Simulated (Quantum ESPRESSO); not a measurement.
# Electron bands of puckered PAs, 1 layer

Puckered PAs, 1 layer; a = 4.697 Å and b = 3.507 Å in the plane. The bands below were taken from a PBE calculation by Quantum ESPRESSO. Dots are the computed points. Zero is the top of the valence band.

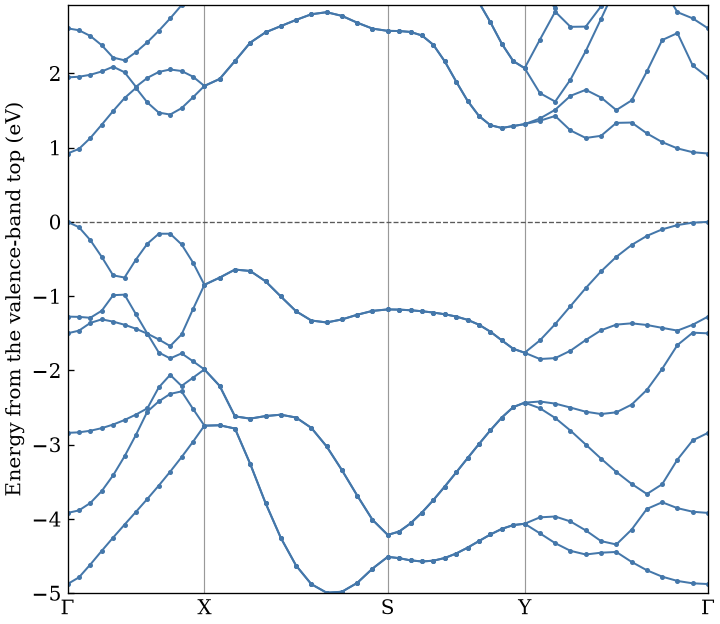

Both band edges lie at Γ on this path. The smallest gap on the path, 0.92 eV, is a vertical one to within 0.01 eV. The top valence bands (6 of them) reach down to −5.0 eV. Gaps from PBE tend to fall short of measured ones, often by a third or more. The run leaves out spin–orbit coupling, which splits some of these bands by up to a few tenths of an eV.

```
point  highest filled (eV)  lowest empty (eV)  difference (eV)
    Γ                 0.00               0.92             0.92
    X                −0.85               1.83             2.68
    S                −1.18               2.57             3.75
    Y                −1.76               1.32             3.08
```

Wall times in the study that this comes from, which may hold more runs than are used here (Quantum ESPRESSO's pw.x, PBE, AsP, 4 atoms, cutoff 40 Ry), all on 4 MPI ranks of Intel Xeon Platinum 8559C (Emerald Rapids), shared host:

| run | k-mesh | wall time |
| --- | --- | --- |
| SCF | 8×8×1 | 28 s |
| bands at fixed density | – | 43 s |

Each time is that of one step. Some steps read the files of earlier runs, which need not all be listed here.

[This study's Quantum ESPRESSO runs used version 7.5.]
